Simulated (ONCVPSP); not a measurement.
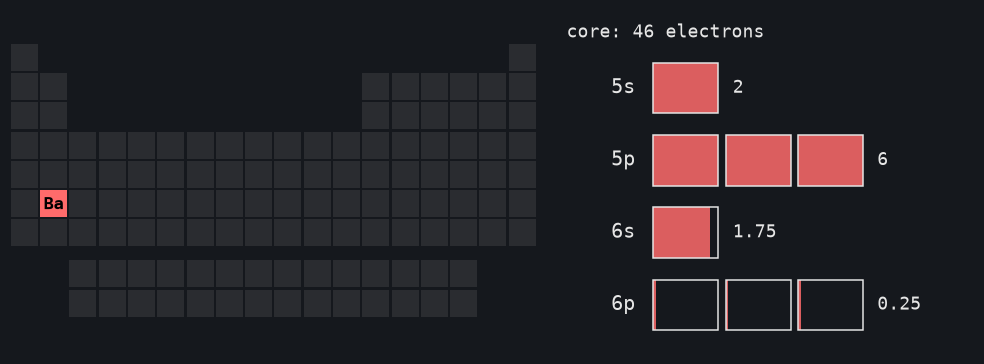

Figure 1. Left, the place of barium in the periodic table; right, the valence shells of the reference configuration: a box for each of the 2l + 1 orbitals, shaded by the share of the shell that is filled, with the electron count at the right.

**Ba: pseudopotential generation**

- system: barium (Ba, Z = 56), core [Kr] 4d10, reference valence 5s2 5p6 6s1.75 6p0.25, valence charge 10.
- method: ONCV potential, PBE, scalar-relativistic, made with ONCVPSP 4.0.1

**The input**
```
# ATOM AND REFERENCE CONFIGURATION
# atsym  z   nc   nv     iexc    psfile
  Ba 56.00    9    4        4      upf
#
#   n    l    f
    1    0    2.00
    2    0    2.00
    2    1    6.00
    3    0    2.00
    3    1    6.00
    3    2   10.00
    4    0    2.00
    4    1    6.00
    4    2   10.00
    5    0    2.00
    5    1    6.00
    6    0    1.75
    6    1    0.25
#
# PSEUDOPOTENTIAL AND OPTIMIZATION
# lmax
    2
#
#   l,   rc,      ep,       ncon, nbas, qcut
    0    2.40    0.00    5    9    4.40
    1    2.60    0.00    4    8    6.10
    2    2.20    0.29    4    7    3.70
#
# LOCAL POTENTIAL
# lloc, lpopt,  rc(5),   dvloc0
    4    5    1.75    2.00
#
# VANDERBILT-KLEINMAN-BYLANDER PROJECTORs
# l, nproj, debl
    0    2    1.90
    1    3    1.70
    2    2    2.70
#
# MODEL CORE CHARGE
# icmod, fcfact, rcfact
    1    0.35    0.00
#
# LOG DERIVATIVE ANALYSIS
# epsh1, epsh2, depsh
   -3.00    5.00    0.02
#
# OUTPUT GRID
# rlmax, drl
    6.00    0.01
#
# TEST CONFIGURATIONS
# ncnf
    4
# nvcnf
#   n    l    f
    4
    5    0    2.00
    5    1    6.00
    6    0    2.00
    6    1    0.00
#
    4
    5    0    2.00
    5    1    6.00
    6    0    1.00
    6    1    0.00
#
    4
    5    0    2.00
    5    1    6.00
    6    0    0.00
    6    1    0.00
#
    4
    5    0    1.00
    5    1    6.00
    6    0    2.00
    6    1    0.00
#
```

Run as:
```bash
oncvpsp.x < Ba.dat > Ba.out
```

**Log (extracts)**
```
ONCVPSP  (Optimized Norm-Conservinng Vanderbilt PSeudopotential)
scalar-relativistic version 4.0.1

#   n    l    f        energy (Ha)
    1    0    2.00    -1.3693038E+03
    2    0    2.00    -2.1644097E+02
    2    1    6.00    -1.9407955E+02
    3    0    2.00    -4.5696451E+01
    3    1    6.00    -3.8528628E+01
    3    2   10.00    -2.8121572E+01
    4    0    2.00    -8.9743041E+00
    4    1    6.00    -6.6626258E+00
    4    2   10.00    -3.3067941E+00
    5    0    2.00    -1.2484295E+00
    5    1    6.00    -6.9920587E-01
    6    0    1.75    -1.2440511E-01
    6    1    0.25    -5.0617422E-02

Reference configufation results
  iterations    27
  all-electron total energy (Ha)   -8.13554635D+03

Begin loop to  construct optimized pseudo wave functions
and semi-local pseudopoentials for all angular momenta

Calculating optimized projector #   1

 for l=   0

    Fraction of norm inside rc  0.910339
    Optimizing pswf for qcut=   4.39 a_B^-1,  ecut=   9.66 Ha
    Residual kinetic energy error=  2.74D-04 Ha

    Energy error per electron        Cutoff
         Ha          eV             Ha
         0.01000     0.27211        6.35
         0.00100     0.02721        8.59
         0.00010     0.00272       20.27
         0.00001     0.00027       38.68

Calculating optimized projector #   2

 for l=   0

    Fraction of norm inside rc  0.048565
    Optimizing pswf for qcut=   4.39 a_B^-1,  ecut=   9.66 Ha
    Residual kinetic energy error=  8.89D-05 Ha

    Energy error per electron        Cutoff
         Ha          eV             Ha
         0.01000     0.27211        4.57
         0.00100     0.02721        7.40
         0.00010     0.00272        9.62
         0.00001     0.00027       22.19

   Wellstate for l =  1  n =  7
     eigenvalue =   1.6494
     asymptotic potential =   2.1494
     half-point radius =  4.1650

Calculating optimized projector #   1

 for l=   1

    Fraction of norm inside rc  0.855488
    Optimizing pswf for qcut=   6.09 a_B^-1,  ecut=  18.57 Ha
    Residual kinetic energy error=  1.33D-08 Ha

    Energy error per electron        Cutoff
         Ha          eV             Ha
         0.01000     0.27211        4.01
         0.00100     0.02721        9.53
         0.00010     0.00272       12.19
         0.00001     0.00027       14.12

Calculating optimized projector #   2

 for l=   1

    Fraction of norm inside rc  0.030580
    Optimizing pswf for qcut=   6.09 a_B^-1,  ecut=  18.57 Ha
    Residual kinetic energy error=  3.32D-09 Ha

    Energy error per electron        Cutoff
         Ha          eV             Ha
         0.01000     0.27211        2.14
         0.00100     0.02721        4.43
         0.00010     0.00272       10.29
         0.00001     0.00027       13.04

Calculating optimized projector #   3

 for l=   1

    Fraction of norm inside rc  0.227467
    Optimizing pswf for qcut=   6.09 a_B^-1,  ecut=  18.57 Ha
    Residual kinetic energy error=  4.84D-07 Ha

    Energy error per electron        Cutoff
         Ha          eV             Ha
         0.01000     0.27211        8.33
         0.00100     0.02721       12.71
         0.00010     0.00272       15.21
         0.00001     0.00027       16.71

WARNING wellstate: moderately localized bound state found for n= 5 l=  2
WARNING scattering state with energy  0.05000000
WARNING will be used for the first projector

   Wellstate for l =  2  n =  6
     eigenvalue =   0.0500
     asymptotic potential =   0.5500
     half-point radius = 22.0878

   Wellstate for l =  2  n =  7
     eigenvalue =   2.7500
     asymptotic potential =   3.2500
     half-point radius =  3.7864

Calculating optimized projector #   1

 for l=   2

    Fraction of norm inside rc  0.051046
    Optimizing pswf for qcut=   3.70 a_B^-1,  ecut=   6.84 Ha
    Residual kinetic energy error=  8.61D-06 Ha

    Energy error per electron        Cutoff
         Ha          eV             Ha
         0.01000     0.27211        2.51
         0.00100     0.02721        4.08
         0.00010     0.00272        5.39
         0.00001     0.00027        7.39

Calculating optimized projector #   2

 for l=   2

    Fraction of norm inside rc  0.144609
    Optimizing pswf for qcut=   3.70 a_B^-1,  ecut=   6.84 Ha
    Residual kinetic energy error=  2.48D-03 Ha

    Energy error per electron        Cutoff
         Ha          eV             Ha
         0.01000     0.27211        6.32
         0.00100     0.02721        7.85
         0.00010     0.00272       17.66
         0.00001     0.00027       47.05

Construct Vanderbilt / Kleinmman-Bylander projectors

B matrix Hermiticity error, ll=   0
   1   2    6.4073E-05

  Orthonormal projector coefficients  4.9204E+00  6.2318E-01

B matrix Hermiticity error, ll=   1
   1   2    2.2663E-05
   1   3   -1.9328E-04
   2   3    4.1090E-05

  Orthonormal projector coefficients  4.6112E+00  8.3072E-01  1.3127E-01

B matrix Hermiticity error, ll=   2
   1   2    7.0424E-05

  Orthonormal projector coefficients  1.7731E+00  3.7156E-01

Model core correction analysis
  based on d2Exc/dn_idn_j

d2excae - all-electron derivatives

   -2.565104D-02   -2.180349D-02   -1.095426D-03   -8.585610D-04
   -2.192613D-02   -2.111819D-02   -7.330155D-04   -6.255527D-04
   -1.337945D-03   -1.128803D-03   -1.367440D-04   -3.425459D-05
   -8.912088D-04   -6.841014D-04   -4.476127D-05   -3.492053D-05

d2excps - pseudofunction derivatives with no core correction

   -3.248195D-02   -2.542840D-02   -1.812030D-03   -1.123198D-03
   -2.555492D-02   -2.292755D-02   -1.146136D-03   -7.783676D-04
   -2.060553D-03   -1.551454D-03   -2.078076D-04   -6.139653D-05
   -1.156719D-03   -8.383341D-04   -7.215631D-05   -4.613974D-05

rms 2nd derivative error    2.205425E-03

Polynomial model core charge

d2excps - pseudofunction derivatives with core correction

   -2.383523D-02   -2.109034D-02   -9.457239D-04   -8.036082D-04
   -2.121296D-02   -2.069497D-02   -7.015611D-04   -6.039840D-04
   -1.188208D-03   -1.097310D-03   -1.232907D-04   -3.072603D-05
   -8.362495D-04   -6.625247D-04   -4.123257D-05   -3.346477D-05

rms 2nd derivative error    5.331209E-04

Pseudoatom total energy  -25.769994

Diagnostic tests using Vanderbilt-Kleinman-Bylander pseudopotentials
  1 or more projectors used as specified by nproj input data

   l    rcore       rmatch      e in        delta e   norm test  slope test

   0   2.4019374   2.4748654  -1.2484295  -0.0000001   1.0000848   1.0000842
   0   2.4019374   2.4748654  -0.1244051   0.0000011   1.0000240   1.0000204

   1   2.6117609   2.6910596  -0.6992059  -0.0000005   1.0000676   1.0000720
   1   2.6117609   2.6910596  -0.0506174   0.0000005   1.0000217   1.0000194
   1   2.6117609   2.6910596   1.6493826   0.0000221   1.0001721   1.0001721

   2   2.2089707   2.2760398   0.0500000   0.0000038   1.0000815   1.0000815
   2   2.2089707   2.2760398   2.7500000   0.0000330   1.0002391   1.0002391

 Testing for bound ghosts
   n   l    E NL Schr. Eq   E Basis Diag.   E Cutoff

   1   0       -1.248430       -1.248429     60.72
   2   0       -0.124404       -0.091266     60.72

   2   1       -0.699206       -0.699201     58.08
   3   1       -0.050617        0.003218     58.08

   3   2       -0.082005       -0.064990     52.67

 Testing for highly-localized positive-energy ghosts
       l    <radius>/rc     E Basis Diag.   E Cutoff

       0        0.709041        3.933361     60.72  WARNING - GHOST(+)

Test configuration 0

   n   l     f        eae           eps        diff
   1   0  2.0000-1369.30375648
   2   0  2.0000 -216.44097386
   2   1  6.0000 -194.07954815
   3   0  2.0000  -45.69645050
   3   1  6.0000  -38.52862777
   3   2 10.0000  -28.12157223
   4   0  2.0000   -8.97430410
   4   1  6.0000   -6.66262582
   4   2 10.0000   -3.30679410
   5   0  2.0000   -1.24842950   -1.24842957   -7.46D-08
   5   1  6.0000   -0.69920587   -0.69920638   -5.07D-07
   6   0  1.7500   -0.12440511   -0.12440403    1.08D-06
   6   1  0.2500   -0.05061742   -0.05061688    5.41D-07

    Total energies and differences
      AE_ref= -8.13554635D+03  AE_tst= -8.13554635D+03  dif=  0.00D+00
      PS_ref= -2.57699938D+01  PS_tst= -2.57699938D+01  dif=  7.11D-15
      PSP excitation error= -7.11D-15

Test configuration 1

   n   l     f        eae           eps        diff
   1   0  2.0000-1369.29264064
   2   0  2.0000 -216.42985192
   2   1  6.0000 -194.06843521
   3   0  2.0000  -45.68531165
   3   1  6.0000  -38.51749017
   3   2 10.0000  -28.11043303
   4   0  2.0000   -8.96320065
   4   1  6.0000   -6.65153335
   4   2 10.0000   -3.29572544
   5   0  2.0000   -1.23751751   -1.23749267    2.48D-05
   5   1  6.0000   -0.68855370   -0.68856066   -6.95D-06
   6   0  2.0000   -0.11870029   -0.11869780    2.50D-06

    Total energies and differences
      AE_ref= -8.13554635D+03  AE_tst= -8.13556470D+03  dif= -1.83D-02
      PS_ref= -2.57699938D+01  PS_tst= -2.57883398D+01  dif= -1.83D-02
      PSP excitation error= -4.43D-07

Test configuration 2

   n   l     f        eae           eps        diff
   1   0  2.0000-1369.50398918
   2   0  2.0000 -216.64096746
   2   1  6.0000 -194.27955283
   3   0  2.0000  -45.89629567
   3   1  6.0000  -38.72847327
   3   2 10.0000  -28.32143240
   4   0  2.0000   -9.17372085
   4   1  6.0000   -6.86197691
   4   2 10.0000   -3.50598332
   5   0  2.0000   -1.44575548   -1.44587546   -1.20D-04
   5   1  6.0000   -0.89524465   -0.89526061   -1.60D-05
   6   0  1.0000   -0.27872394   -0.27873336   -9.42D-06

    Total energies and differences
      AE_ref= -8.13554635D+03  AE_tst= -8.13536764D+03  dif=  1.79D-01
      PS_ref= -2.57699938D+01  PS_tst= -2.55912576D+01  dif=  1.79D-01
      PSP excitation error= -2.39D-05

Test configuration 3

   n   l     f        eae           eps        diff
   1   0  2.0000-1369.75439333
   2   0  2.0000 -216.89093282
   2   1  6.0000 -194.52951872
   3   0  2.0000  -46.14601288
   3   1  6.0000  -38.97818831
   3   2 10.0000  -28.57117975
   4   0  2.0000   -9.42254091
   4   1  6.0000   -7.11064805
   4   2 10.0000   -3.75430092
   5   0  2.0000   -1.68980461   -1.69024595   -4.41D-04
   5   1  6.0000   -1.13581909   -1.13588385   -6.48D-05

    Total energies and differences
      AE_ref= -8.13554635D+03  AE_tst= -8.13500083D+03  dif=  5.46D-01
      PS_ref= -2.57699938D+01  PS_tst= -2.52243769D+01  dif=  5.46D-01
      PSP excitation error= -9.78D-05

Test configuration 4

   n   l     f        eae           eps        diff
   1   0  2.0000-1369.75671479
   2   0  2.0000 -216.88974552
   2   1  6.0000 -194.52842808
   3   0  2.0000  -46.14327907
   3   1  6.0000  -38.97544882
   3   2 10.0000  -28.56858328
   4   0  2.0000   -9.41394061
   4   1  6.0000   -7.10108094
   4   2 10.0000   -3.74171000
   5   0  1.0000   -1.62301655   -1.62631351   -3.30D-03
   5   1  6.0000   -1.05043006   -1.05172418   -1.29D-03
   6   0  2.0000   -0.33268575   -0.33294169   -2.56D-04

    Total energies and differences
      AE_ref= -8.13554635D+03  AE_tst= -8.13413886D+03  dif=  1.41D+00
      PS_ref= -2.57699938D+01  PS_tst= -2.43606272D+01  dif=  1.41D+00
      PSP excitation error= -1.87D-03
```

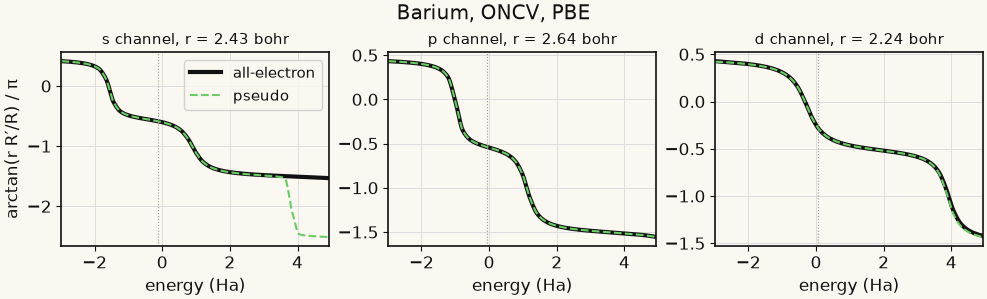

Figure 2. Unwrapped phase arctan(r R′/R) in units of π against energy, all-electron (solid) and pseudo (dashed); the pseudo phase is matched to the all-electron one at the reference energy. Here R(r) is the radial function. The dotted line marks the reference energy of the channel. Not drawn: f: not judged.

- Ghost states: Going away from the reference energies, the phases part by more than π/2 in: s at about 3.8 Ha (above its reference energy, pseudo phase lower, at the flagged ghost). Such a step is either a state that only one of the two atoms has or an ordinary level shifted in energy. The separate test gives: no bound ghost flagged; GHOST(+) flagged for s at 107.0 eV.
- Range over which the phases agree within 0.05 rad: s: up to about 3.4 Ha; p: over the whole range drawn; d: up to about 3.7 Ha.
- Poles, where the radial function vanishes at the test radius: s: all-electron at -0.9 and 3.7 Ha, pseudo at -0.9, 3.3 and 4.5 Ha; p: all-electron at -0.4 and 3.4 Ha, pseudo at -0.4 and 3.4 Ha; d: all-electron at 1.6 Ha, pseudo at 1.6 Ha.

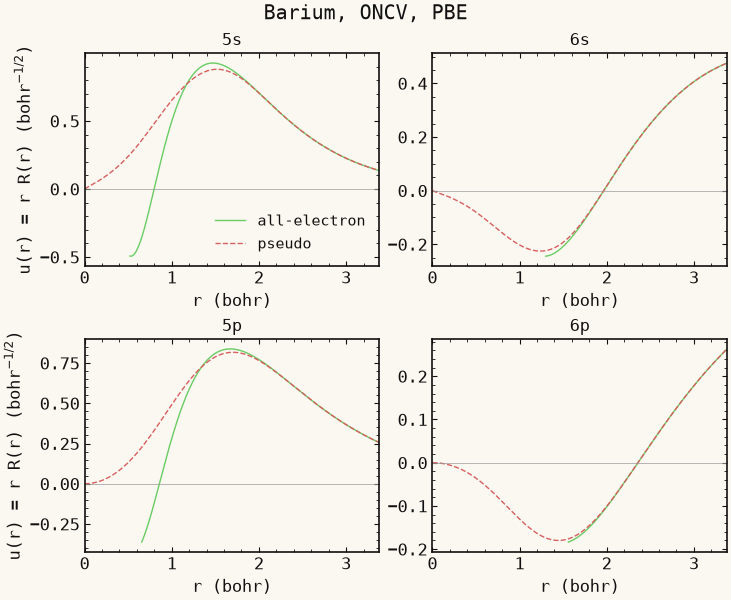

Figure 3. Partial waves u(r) = r R(r), all-electron (solid) and pseudo (dashed). The innermost oscillations of some all-electron curves aren't drawn. Reference configuration 5s2 5p6 6s1.75 6p0.25.

- Matching radii: 5s at 2.40 bohr; 6s at 2.40 bohr; 5p at 2.60 bohr; 6p at 2.60 bohr. The curves merge smoothly, so the plot gives these only roughly.
- Nodes of the pseudo-waves: 5s has no node; 6s has a node at about 2.0 bohr; 5p has no node; 6p has a node at about 2.4 bohr. A node in 6s and 6p is expected, since a lower shell of the same l is also in the valence and the two must stay orthogonal.

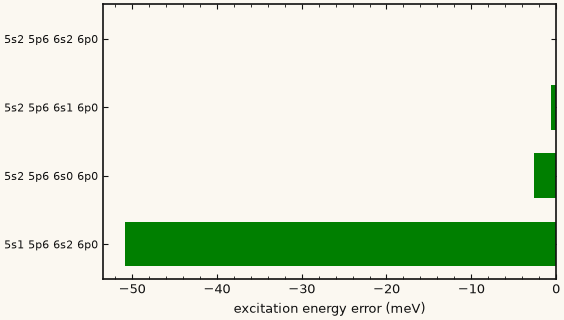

Figure 4. Errors, all-electron minus pseudo, of the energies of valence configurations relative to the unpolarised reference 5s2 5p6 6s1.75 6p0.25.

- Worst configuration: 5s1 5p6 6s2 6p0 (charge +1): the error is -51 meV on an all-electron energy of +38.30 eV relative to the reference, or 0.13 %.
- Configurations within 10 meV and within 50 meV: 3 and 3 of 4.
- Errors in meV: 5s2 5p6 6s2 6p0: 0.0; 5s2 5p6 6s1 6p0: -0.7; 5s2 5p6 6s0 6p0: -2.7; 5s1 5p6 6s2 6p0: -51.

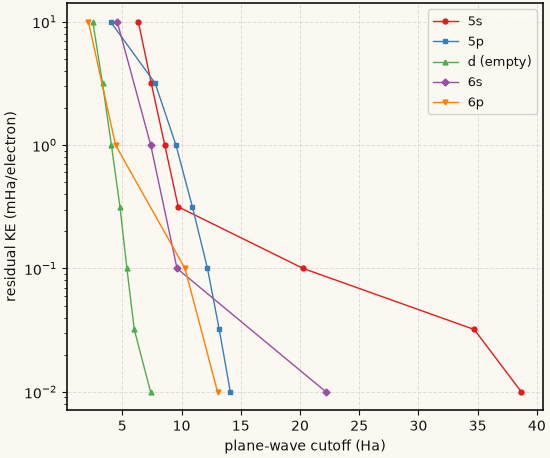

Figure 5. Residual kinetic energy of the pseudo-waves (the first of each channel, and further valence shells) beyond the plane-wave cutoff, as the generator prints it.

- Cutoffs for 1 mHa per electron: 5p: 9.5 Ha; 5s: 8.6 Ha; 6s: 7.4 Ha; 6p: 4.4 Ha; d (empty): 4.1 Ha.
- Cutoffs for the occupied states: 9.5 Ha for 1 mHa and 20 Ha for 0.1 mHa per electron. The first is set by 5p.

**Key numbers**

- outcome: generated, with a spurious state above the valence levels
- cutoffs needed: 9.5 Ha and 20 Ha (the cutoffs at which the residual kinetic energy of the hardest occupied pseudo-wave falls to 1 and 0.1 mHa per electron)
- ghost test: no bound ghost flagged; GHOST(+) flagged for s at 107.0 eV
- largest excitation error: -51 meV (all-electron minus pseudo) for 5s1 5p6 6s2 6p0, out of 4 test configurations
- rms error of d²Exc/dni dnj: 2.21 mHa without and 0.53 mHa with the model core
- clearest signs, in the scattering phases, of states that the all-electron atom lacks: s near 3.9 Ha
- range over which the phases arctan(r R′/R) at the test radius agree within 0.05 rad (a looser test near the poles than one of phase shifts): s: up to about 3.4 Ha; p: over the whole range computed; d: up to about 3.7 Ha; f: not judged, local potential alone
- hardware: 1 CPU thread, shared host
- wall time: 12 s

**Remarks**

The scattering phases show an s state near 3.9 Ha, 4.1 Ha above the channel's reference energy, that the all-electron atom lacks; it spoils states at that energy. Warnings of the program, in the generation or the tests: wellstate: moderately localized bound state found for n= 5 l= 2.
